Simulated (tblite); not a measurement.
# CH3BBrF (SMILES CB(F)Br): GFN2-xTB (ddCOSMO ε = 32.7)

What is the energy difference between two shapes of CH3BBrF at GFN2-xTB (ddCOSMO ε = 32.7)? The job is set up through a Python script.

The results are computed with tblite 0.8.0.

6 further runs of the same task are left out: 2 that didn't finish, 4 set aside as unsound or not needed.

## 1. The system as given

CH3BBrF has 7 atoms, charge 0, and is taken as a singlet. SMILES: `CB(F)Br`. The shape is that of a PBE0-D4/def2-TZVP optimisation.

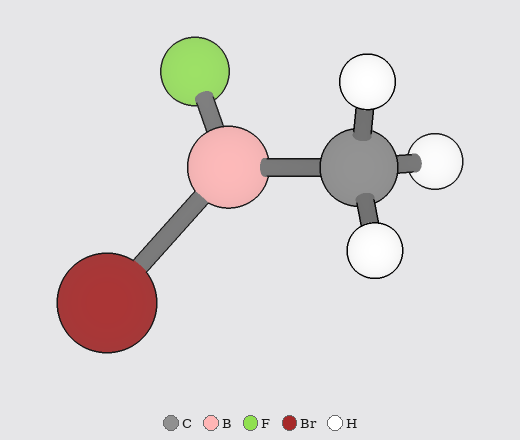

Viewed from a chosen angle; carbon grey, boron pink, fluorine green, bromine red, hydrogen white.

## 2. The polarisability at GFN2-xTB (ddCOSMO ε = 32.7)

run.py

```python
"""GFN2-xTB finite-field polarizability"""
import json
import numpy as np
from tblite.interface import Calculator
from tblite.library import ffi

symbols = ["C", "B", "F", "Br", "H", "H", "H"]
numbers = np.array([6, 5, 9, 35, 1, 1, 1])
positions = np.array([
    [-0.030200, 0.733400, -0.071900],
    [0.132700, -0.795400, 0.136500],
    [1.023100, -1.268700, 0.985300],
    [-0.923700, -2.104500, -0.798900],
    [-0.783100, 0.999600, -0.810600],
    [-0.288900, 1.202500, 0.883700],
    [0.931400, 1.165100, -0.369800],
]) / 0.529177210903  # angstrom to bohr

def dipole(field):
    tb = Calculator("GFN2-xTB", numbers, positions, charge=0, uhf=0)
    tb.set("verbosity", 0)
    tb.set("accuracy", 0.01)
    tb.add("ddX-solvation", 32.7, "cosmo")
    tb.add("electric-field", ffi.new("double[3]", list(field)))
    return tb.singlepoint()

F = 0.0005  # field step, atomic units
sp = dipole([0.0, 0.0, 0.0])
alpha = np.array([(dipole(F * v).get('dipole') - dipole(-F * v).get('dipole')) / (2 * F) for v in np.eye(3)])
print(f"E = {sp.get('energy'):.8f} Eh")
print("polarizability tensor (bohr^3)")
for row in alpha:
    print("".join(f"{v:12.4f}" for v in row))
w = np.linalg.eigvalsh((alpha + alpha.T) / 2)
print("principal values", np.round(w, 3), " isotropic %.3f" % w.mean())
out = {k: np.asarray(sp.get(k)).tolist() for k in ("energy", "gradient", "charges", "dipole", "orbital-energies", "orbital-occupations")}
out.update(symbols=symbols, positions=(positions * 0.529177210903).tolist(), alpha=alpha.tolist())
json.dump(out, open("results.json", "w"))
```

The run is started by

```console
$ python run.py
```

The log of the run:

```text
E = -13.80252905 Eh
polarizability tensor (bohr^3)
     68.6470     11.3801      8.1443
     11.3800     79.5545      9.9621
      8.1443      9.9622     66.6365
principal values [59.435 62.465 92.939]  isotropic 71.613
```

Run time: 1.2 s. Hardware: 1 thread of Intel Xeon Platinum 8375C at 2.90GHz (Ice Lake), shared host.

## 3. The distorted shape

xtb_job.py

```python
import json
import numpy as np
from tblite.interface import Calculator
from tblite.library import ffi
from tblite.interface import symbols_to_numbers

geometry = """
C     -0.020271     0.840160    -0.177236
B      0.179955    -0.811584     0.228814
F      1.091649    -1.340889     1.074748
Br    -0.881839    -2.048642    -0.789576
H     -0.802501     1.182127    -0.990250
H     -0.279033     1.257903     0.812829
H      0.838776     1.084252    -0.310285
"""
lines = [l.split() for l in geometry.strip().splitlines()]
symbols = [l[0] for l in lines]
numbers = np.array(symbols_to_numbers(symbols))
positions = np.array([l[1:4] for l in lines], float) / 0.5291772

def dipole(field):
    tb = Calculator("GFN2-xTB", numbers, positions, charge=0, uhf=0)
    tb.set("verbosity", 0)
    tb.set("accuracy", 0.01)
    tb.add("ddX-solvation", 32.7, "cosmo")
    tb.add("electric-field", ffi.new("double[3]", list(field)))
    return tb.singlepoint()

F = 0.0005  # field step, atomic units
sp = dipole([0.0, 0.0, 0.0])
alpha = np.array([(dipole(F * v).get('dipole') - dipole(-F * v).get('dipole')) / (2 * F) for v in np.eye(3)])
print(f"E = {sp.get('energy'):.8f} Eh")
print("polarizability tensor (bohr^3)")
for row in alpha:
    print("".join(f"{v:12.4f}" for v in row))
w = np.linalg.eigvalsh((alpha + alpha.T) / 2)
print("principal values", np.round(w, 3), " isotropic %.3f" % w.mean())
out = {k: np.asarray(sp.get(k)).tolist() for k in ("energy", "gradient", "charges", "dipole", "orbital-energies", "orbital-occupations")}
out.update(symbols=symbols, positions=(positions * 0.529177210903).tolist(), alpha=alpha.tolist())
json.dump(out, open("results.json", "w"))
```

The run is started by

```console
$ python xtb_job.py
```

The log of the run:

```text
E = -13.74982049 Eh
polarizability tensor (bohr^3)
     67.8108      7.6925     11.0383
      7.6926     78.6904      9.0984
     11.0380      9.0984     69.7062
principal values [57.664 67.358 91.186]  isotropic 72.069
```

Wall time 1.4 s (1 thread of Intel Xeon Platinum 8375C at 2.90GHz (Ice Lake), shared host).

## 4. Results

Level: GFN2-xTB (ddCOSMO ε = 32.7).

| quantity | value |
| --- | --- |
| first shape: total energy | -13.80253 Eh |
| first shape: dipole moment | 4.37 D |
| first shape: HOMO energy | -11.59 eV |
| first shape: LUMO energy | -7.07 eV |
| first shape: HOMO–LUMO gap | 4.53 eV |
| first shape: largest force on an atom | 0.470 eV/Å |
| first shape: mean static polarisability | 71.6 bohr³ |
| distorted shape: total energy | -13.74982 Eh |
| distorted shape: dipole moment | 4.21 D |
| distorted shape: HOMO energy | -11.54 eV |
| distorted shape: LUMO energy | -7.40 eV |
| distorted shape: HOMO–LUMO gap | 4.14 eV |
| distorted shape: largest force on an atom | 11.464 eV/Å |
| distorted shape: mean static polarisability | 72.1 bohr³ |
| energy change with the atoms displaced | 1.434 eV |

With the atoms displaced the energy rises by 1.43 eV (138 kJ/mol). The first shape isn't relaxed at this level, so the change isn't measured from a minimum. The largest force (first shape) is 0.47 eV/Å: the shape isn't a stationary point for this species at this level. Mulliken charges (first shape) run from -0.27 on F3 to +0.47 on B2. Mulliken charges (distorted shape) run from -0.27 on F3 to +0.46 on B2.
